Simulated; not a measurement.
## Run report: GaNaH₃O (charge +1), single-point calculation

The run: single-point calculation of GaNaH₃O, charge +1. Method and program: RKS wB97X-V/def2-SVPD.

Figures and captions count atoms from 1; the log counts them from 0 in places.

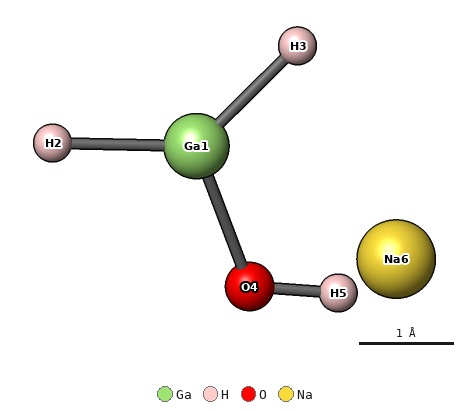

*The input geometry (ball-and-stick view, seen at an oblique angle; atoms are numbered from 1 in the order of the input). Sticks mark near contacts.*

Bond lengths as drawn: Ga–H 1.55 to 1.56 Å, Ga–O 1.80 Å and H–O 0.96 Å.

### Input
```yaml
crystal:
  periodic: [false, false, false]
  atoms:
    - { symbol: Ga, position_ang: [-0.56158, 0.03536, 2.9e-05] }
    - { symbol: H, position_ang: [-1.642277, -1.078865, 7.0e-06] }
    - { symbol: H, position_ang: [-0.747274, 1.584574, -2.0e-05] }
    - { symbol: O, position_ang: [1.122012, -0.596591, -5.9e-05] }
    - { symbol: H, position_ang: [1.829119, 0.055522, 4.3e-05] }
    - { symbol: Na, position_ang: [0.67, 1.34, 2.7] }
total_charge: 1
basis:
  gaussian: { orbitals: def2-SVPD }
hamiltonian:
  xc: { name: wB97X-V }
output:
  forces: true
```

Machine: 1 thread of Arm Neoverse N1, 98 GiB of memory available, shared host.

Run as:
```bash
dft run input.yaml --threads 1 --pin off --max-ram 2560MiB --backend cpu --events-out ev --progress --plain --runs-dir out
```

### Output
```
Engine: dft, aarch64-unknown-linux-gnu
Functional definition: wB97X-V
  parameter omega = 0.3/bohr
  parameter cx = 0.167
  parameter cx1 = 0.603
  parameter cx2 = 1.194
  parameter css0 = 0.556
  parameter css1 = -0.257
  parameter cos0 = 1.219
  parameter cos1 = -1.850
  parameter b = 6.0
  parameter c = 0.01
  exchange = spin_sum(e_x_unif_sr(omega)*poly(b97_u_x, 1 - cx, cx1, cx2)) + cx*exact_x_sr(omega) + exact_x_lr(omega)
  correlation = spin_sum(e_c_pw_same_spin*poly(b97_u_same, css0, css1))
      + integral(e_c_pw_opposite_spin*poly(b97_u_opposite, cos0, cos1)) + vv10(b, c)
982 factors; integrals over basis functions are off by at most 1.3e-3 eV
365 factors; integrals over basis functions are off by at most 4.1e-5 eV
mean field evaluation 1: about -58854.1746 eV, gradient 8.9e1 eV
mean field evaluation 2: about -58812.1670 eV, gradient 1.5e2 eV
mean field evaluation 4: about -58868.6224 eV, gradient 2.1e0 eV
mean field evaluation 8: about -58868.6454 eV, gradient 3.5e-1 eV
mean field evaluation 16: about -58868.6458 eV, gradient 4.0e-5 eV
mean field -58868.64576887 eV, -2163.3828294046 hartree, gradient 4.0e-5 eV, S^2 0.000000; 0 other end points of the search recorded, 0 dependent functions left out
the calculation of the forces begins
reference -58868.64576588 eV, -2163.3828292948 hartree; 26, 26 occupied and 77, 77 virtual orbitals, 982 factors
Total energy: -58868.64576588 eV, -2163.3828292948 hartree
Atom 0 at    -0.561580     0.035360     0.000029 Å, force    -0.613319    -0.783040    -0.949719 eV/Å
Atom 1 at    -1.642277    -1.078865     0.000007 Å, force     0.086094     0.151809     0.088034 eV/Å
Atom 2 at    -0.747274     1.584574    -0.000020 Å, force     0.202638     0.239360     0.436949 eV/Å
Atom 3 at     1.122012    -0.596591    -0.000059 Å, force    -0.033913     0.455095     0.797491 eV/Å
Atom 4 at     1.829119     0.055522     0.000043 Å, force     0.252008    -0.083147    -0.362152 eV/Å
Atom 5 at     0.670000     1.340000     2.700000 Å, force     0.106492     0.019922    -0.010603 eV/Å
Dipole moment:     0.513215     1.272705     1.823116 e Å
```

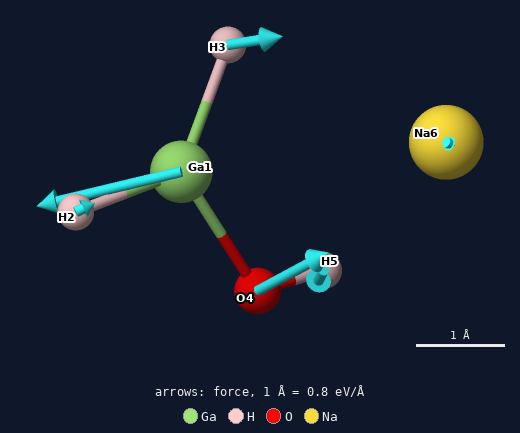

*Forces on the atoms as teal arrows (ball-and-stick view, seen at a tilt; atoms are numbered from 1 in the order of the input).*

The largest act on Ga1 (1.38 eV/Å); O4 (0.92 eV/Å); H3 (0.54 eV/Å); H5 (0.45 eV/Å). The geometry is not a stationary point of this energy.

### Results in brief

```json
{"quantity": "outcome", "value": "converged"}
{"quantity": "total energy", "value": "−58868.6458 eV"}
{"quantity": "mean-field energy", "value": "−58868.6458 eV"}
{"quantity": "largest force (length of the vector)", "value": "1.375 eV/Å"}
{"quantity": "wall time", "value": "28 s"}
{"quantity": "peak memory", "value": "0.3 GiB"}
```
